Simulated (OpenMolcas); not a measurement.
**BHCl (SMILES [BH]Cl): a chain of runs**

Wanted: a single-point energy (UHF/STO-3G), then a single-point energy (CASSCF(3,3)/STO-3G), then the energy (CASPT2(3,3)/STO-3G), then a single-point energy (SC-NEVPT2(3,3)/STO-3G), then the energy (MRCI(3,3)/STO-3G) of BHCl. 

Program for the calculation: OpenMolcas 26.06.

### Step 1. The system as given

BHCl has 3 atoms, charge 0, and is taken as a doublet. SMILES: `[BH]Cl`. The B1–H3 distance was set to 2.926 Å, away from the relaxed value. At this shape a bond of the SMILES string is far longer than usual.

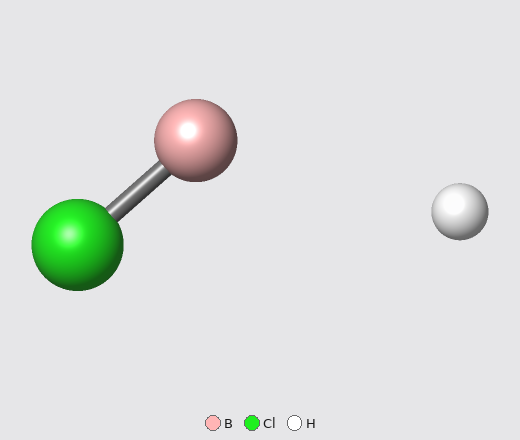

Viewed from a chosen angle; boron pink, chlorine green, hydrogen white.

### Step 2. The energy at UHF/STO-3G (run 1)

File step1.input:

```
&GATEWAY
 BasLib = $CurrDir
 Coord
 3
 angstrom
 B        1.613055      -0.650388       0.787735
 Cl       2.448235       0.651682       1.395435
 H       -0.966200      -0.355340      -0.562680
 Basis = STO-3G
 Group = NoSym

&SEWARD

&SCF
 UHF
 Spin = 2
 Scramble = 0.25
 PrOrbitals = 1 1
```

The basis set STO-3G is read from a file made from the Basis Set Exchange's data (not shown).

Command:

```console
$ export MOLCAS_MEM=1860
$ pymolcas step1.input > step1.log
```

Log:

```text
--- Start Module: gateway ---
[...]
--- Stop Module: gateway /rc=_RC_ALL_IS_WELL_ ---
--- Start Module: seward ---
[...]
      Basis functions           15
--- Stop Module: seward /rc=_RC_ALL_IS_WELL_ ---
--- Start Module: scf ---
[...]
       Convergence after  43 Iterations
[...]
::    Total SCF energy                               -479.3157174486
[...]
      Total spin, S                                     0.6562741657
[...]
      Total electronic charge=   23.000000
      Total            charge=   -0.000000
[...]
      Dipole Moment (debye):
      Origin of the operator (angstrom)=    2.1793    0.3250    1.2110
                   X= -1.6915E-01               Y= -2.9383E-01               Z= -1.2675E-01           Total=  3.6195E-01
      Quadrupole Moment (debye*angstrom):
[...]
--- Stop Module: scf /rc=_RC_ALL_IS_WELL_ ---
[...]
```

It took 2.4 s on 1 thread of Arm Neoverse V1, shared host; peak memory 0.37 GiB.

### Step 3. A single-point energy at CASSCF(3,3)/STO-3G (run 2)

File step2.inp:

```
&GATEWAY
 BASLIB=$CurrDir
 COORD
 3
 angstrom
 B        1.613055      -0.650388       0.787735
 Cl       2.448235       0.651682       1.395435
 H       -0.966200      -0.355340      -0.562680
 BASIS=STO-3G
 GROUP=NoSym

&SEWARD

&RASSCF
 FILEORB=$CurrDir/step1.UnaOrb
 SPIN=2
 NACTEL=3 0 0
 INACTIVE=10
 RAS2=3
 ORBLISTING=Nothing
 ORBAPPEAR=Compact
```

The basis set STO-3G is read from a file made from the Basis Set Exchange's data (not shown).

Command:

```console
$ export MOLCAS_MEM=1860
$ pymolcas step2.inp > step2.log
```

Log:

```text
--- Start Module: gateway ---
[...]
--- Stop Module: gateway /rc=_RC_ALL_IS_WELL_ ---
--- Start Module: seward ---
[...]
      Basis functions           15
--- Stop Module: seward /rc=_RC_ALL_IS_WELL_ ---
--- Start Module: rasscf ---
[...]
      Number of active orbitals                  3
[...]
      Spin quantum number                      0.5
[...]
      Active orbitals                            3
[...]
      Number of CSFs                             8
[...]
      Number of root(s) required                 1
[...]
      Convergence after 10 iterations
[...]
      printout of CI-coefficients larger than  0.05 for root  1
      energy=    -479.331166
      conf/sym  111     Coeff  Weight
             1  2u0   0.97807 0.95662
             8  0u2   0.20416 0.04168
      Natural orbitals and occupation numbers for root  1
      sym 1:   1.914622   0.999988   0.085390
      ************************************************************************************************************************
      *                                                    Final results                                                     *
[...]
::    RASSCF root number  1 Total energy:   -479.33116624
[...]
      Total electronic charge=   23.000000
      Total            charge=   -0.000000
[...]
      Dipole Moment (debye):
      Origin of the operator (angstrom)=    2.1793    0.3250    1.2110
                   X= -1.2103E-01               Y= -2.0278E-01               Z= -8.9781E-02           Total=  2.5264E-01
      Quadrupole Moment (debye*angstrom):
[...]
--- Stop Module: rasscf /rc=_RC_ALL_IS_WELL_ ---
[...]
```

Run time: 1.8 s. Hardware: 1 thread of Arm Neoverse V1, shared host; peak memory 0.37 GiB.

### Step 4. A single-point energy at CASPT2(3,3)/STO-3G (run 3)

File step3.inp:

```
>>> EXPORT MOLCAS_PRINT=2
&GATEWAY
BasLib = $CurrDir
Coord
3
angstrom
B        1.613055      -0.650388       0.787735
Cl       2.448235       0.651682       1.395435
H       -0.966200      -0.355340      -0.562680
Basis = STO-3G
Group = NoSym
&SEWARD
&RASSCF
FileOrb = $CurrDir/step2.RasOrb
Spin = 2
Nactel = 3 0 0
Inactive = 10
Ras2 = 3
OrbListing = Nothing
OrbAppear = Compact
&CASPT2
Imaginary = 0.1
Frozen = 6
```

The basis set STO-3G is read from a file made from the Basis Set Exchange's data (not shown).

Command:

```console
$ export MOLCAS_MEM=1860
$ pymolcas step3.inp > step3.log
```

Log:

```text
--- Start Module: gateway ---
[...]
--- Stop Module: gateway /rc=_RC_ALL_IS_WELL_ ---
[...]
      Basis functions           15
[...]
--- Start Module: rasscf ---
[...]
      Number of active orbitals                  3
[...]
      Spin quantum number                      0.5
[...]
      Active orbitals                            3
[...]
      Number of CSFs                             8
[...]
      Number of root(s) required                 1
[...]
      Convergence after  4 iterations
[...]
      printout of CI-coefficients larger than  0.05 for root  1
      energy=    -479.331166
      conf/sym  111     Coeff  Weight
             1  2u0   0.97807 0.95662
             8  0u2   0.20416 0.04168
      Natural orbitals and occupation numbers for root  1
      sym 1:   1.914623   0.999988   0.085389
      ************************************************************************************************************************
      *                                                    Final results                                                     *
[...]
::    RASSCF root number  1 Total energy:   -479.33116624
[...]
      Total electronic charge=   23.000000
      Total            charge=   -0.000000
[...]
      Dipole Moment (debye):
      Origin of the operator (angstrom)=    2.1793    0.3250    1.2110
                   X= -1.2104E-01               Y= -2.0279E-01               Z= -8.9790E-02           Total=  2.5266E-01
      Quadrupole Moment (debye*angstrom):
[...]
--- Stop Module: rasscf /rc=_RC_ALL_IS_WELL_ ---
--- Start Module: caspt2 ---
[...]
 ###    WARNING: User changed nr of frozen orbitals.                         ###
 ###############################################################################
[...]
      E2 (Variational):          -0.0292795792
      Total energy:            -479.3604458169
[...]
      Reference weight:           0.98244
[...]
::    CASPT2 Root  1     Total energy:   -479.36044582
[...]
--- Stop Module: caspt2 /rc=_RC_ALL_IS_WELL_ ---
[...]
```

Run time: 1.9 s. Hardware: 1 thread of Arm Neoverse V1, shared host; peak memory 0.37 GiB.

### Step 5. The energy at SC-NEVPT2(3,3)/STO-3G (run 4)

File step4.input:

```
&GATEWAY
 BASLIB=$CurrDir
 COORD
 3
 angstrom
 B        1.613055      -0.650388       0.787735
 Cl       2.448235       0.651682       1.395435
 H       -0.966200      -0.355340      -0.562680
 BASIS=STO-3G
 GROUP=NoSym

&SEWARD

&RASSCF
 FILEORB=$CurrDir/step2.RasOrb
 SPIN=2
 NACTEL=3 0 0
 INACTIVE=10
 RAS2=3
 ORBLISTING=Nothing
 ORBAPPEAR=Compact

&CASPT2
 SC-NEVPT2
 FROZEN=6
```

The basis set STO-3G is read from a file made from the Basis Set Exchange's data (not shown).

Command:

```console
$ export MOLCAS_MEM=1860
$ pymolcas step4.input > step4.log
```

Log:

```text
--- Start Module: gateway ---
[...]
--- Stop Module: gateway /rc=_RC_ALL_IS_WELL_ ---
[...]
      Basis functions           15
[...]
--- Start Module: rasscf ---
[...]
      Number of active orbitals                  3
[...]
      Spin quantum number                      0.5
[...]
      Active orbitals                            3
[...]
      Number of CSFs                             8
[...]
      Number of root(s) required                 1
[...]
      Convergence after  4 iterations
[...]
      printout of CI-coefficients larger than  0.05 for root  1
      energy=    -479.331166
      conf/sym  111     Coeff  Weight
             1  2u0   0.97807 0.95662
             8  0u2   0.20416 0.04168
      Natural orbitals and occupation numbers for root  1
      sym 1:   1.914623   0.999988   0.085389
      ************************************************************************************************************************
      *                                                    Final results                                                     *
[...]
::    RASSCF root number  1 Total energy:   -479.33116624
[...]
      Total electronic charge=   23.000000
      Total            charge=   -0.000000
[...]
      Dipole Moment (debye):
      Origin of the operator (angstrom)=    2.1793    0.3250    1.2110
                   X= -1.2104E-01               Y= -2.0279E-01               Z= -8.9790E-02           Total=  2.5266E-01
      Quadrupole Moment (debye*angstrom):
[...]
--- Stop Module: rasscf /rc=_RC_ALL_IS_WELL_ ---
--- Start Module: caspt2 ---
[...]
 ###    WARNING: User changed nr of frozen orbitals.                         ###
 ###############################################################################
[...]
      E2 (Variational):          -0.0262835714
[...]
      E2 (Variational):          -0.0262771083
      Total energy:            -479.3574433460
[...]
      Reference weight:           0.98604
[...]
::    SC-NEVPT2 Root  1     Total energy:   -479.35744335
[...]
--- Stop Module: caspt2 /rc=_RC_ALL_IS_WELL_ ---
[...]
```

Wall time 1.8 s (1 thread of Arm Neoverse V1, shared host); peak memory 0.37 GiB.

### Step 6. The energy at MRCI(3,3)/STO-3G (run 5)

File step5.input:

```
&GATEWAY
BASLIB
$CurrDir
COORD
3
angstrom
B        1.613055      -0.650388       0.787735
Cl       2.448235       0.651682       1.395435
H       -0.966200      -0.355340      -0.562680
BASIS
STO-3G
GROUP
NoSym
&SEWARD
&RASSCF
FILEORB
$CurrDir/step2.RasOrb
SPIN
2
NACTEL
3 0 0
INACTIVE
10
RAS2
3
ORBLISTING
Nothing
ORBAPPEAR
Compact
&MOTRA
LUMORB
FROZEN
6
&GUGA
ELECTRONS
11
SPIN
2
INACTIVE
4
ACTIVE
3
CIALL
1
&MRCI
SDCI
```

The basis set STO-3G is read from a file made from the Basis Set Exchange's data (not shown).

Command:

```console
$ export MOLCAS_MEM=1860
$ pymolcas step5.input > step5.log
```

Log:

```text
--- Start Module: gateway ---
[...]
--- Stop Module: gateway /rc=_RC_ALL_IS_WELL_ ---
[...]
      Basis functions           15
[...]
      Number of active orbitals                  3
[...]
      Spin quantum number                      0.5
[...]
      Active orbitals                            3
[...]
      Number of CSFs                             8
[...]
      Number of root(s) required                 1
[...]
      Convergence after  4 iterations
[...]
      printout of CI-coefficients larger than  0.05 for root  1
      energy=    -479.331166
      conf/sym  111     Coeff  Weight
             1  2u0   0.97807 0.95662
             8  0u2   0.20416 0.04168
      Natural orbitals and occupation numbers for root  1
      sym 1:   1.914623   0.999988   0.085389
      ************************************************************************************************************************
      *                                                    Final results                                                     *
[...]
::    RASSCF root number  1 Total energy:   -479.33116624
[...]
      Dipole Moment (debye):
      Origin of the operator (angstrom)=    2.1793    0.3250    1.2110
                   X= -1.2104E-01               Y= -2.0279E-01               Z= -8.9790E-02           Total=  2.5266E-01
      Quadrupole Moment (debye*angstrom):
[...]
      *** WARNING: Default frozen orbitals is overwritten by user input.
      *** Default values:   6
[...]
--- Start Module: guga ---
[...]
--- Stop Module: guga /rc=_RC_ALL_IS_WELL_ ---
--- Start Module: mrci ---
[...]
       (But an ACPF correction will be computed)
       USE THE DEFAULT ACPF G-VALUE GFAC=  0.18181818181818182
[...]
                      CI ENERGY:  -479.37290484
[...]
                ACPF CORRECTION:    -0.00177856
[...]
      Total electronic charge=   23.000000
      Total            charge=   -0.000000
[...]
     ACPF CORRECTION:     -0.00177856
[...]
  CI State   1     Total energy:   -479.37290484     QDav:     -0.00219458     QACPF:     -0.00177856
[...]
--- Stop Module: mrci /rc=_RC_ALL_IS_WELL_ ---
[...]
```

It took 1.9 s on 1 thread of Arm Neoverse V1, shared host; peak memory 0.37 GiB.

### Step 7. Summary of results

| quantity | value |
| --- | --- |
| run 1, UHF/STO-3G: total energy | -479.31572 Eh |
| run 1, UHF/STO-3G: dipole moment | 0.36 D |
| run 1, UHF/STO-3G: HOMO energy (highest over α and β) | -8.51 eV |
| run 1, UHF/STO-3G: LUMO energy (lowest over α and β) | 6.76 eV |
| run 1, UHF/STO-3G: ⟨S²⟩ | 1.087 |
| run 2, CASSCF(3,3)/STO-3G: total energy | -479.33117 Eh |
| run 2, CASSCF(3,3)/STO-3G: dipole moment (CASSCF density) | 0.25 D |
| run 3, CASPT2(3,3)/STO-3G: total energy | -479.36045 Eh |
| run 3, CASPT2(3,3)/STO-3G: dipole moment (CASSCF density) | 0.25 D |
| run 4, SC-NEVPT2(3,3)/STO-3G: total energy | -479.35744 Eh |
| run 4, SC-NEVPT2(3,3)/STO-3G: dipole moment (CASSCF density) | 0.25 D |
| run 5, MRCI(3,3)/STO-3G: total energy | -479.37290 Eh |
| run 5, MRCI(3,3)/STO-3G: dipole moment (CASSCF density) | 0.25 D |

In words: ⟨S²⟩ (run 1, UHF/STO-3G) is 1.09 where a pure doublet has 0.75: the reference is spin-contaminated. Mulliken charges (run 1, UHF/STO-3G) run from -0.22 on Cl2 to +0.22 on B1. Mulliken charges (run 3, CASPT2(3,3)/STO-3G) of the CASSCF density run from -0.22 on Cl2 to +0.22 on B1.
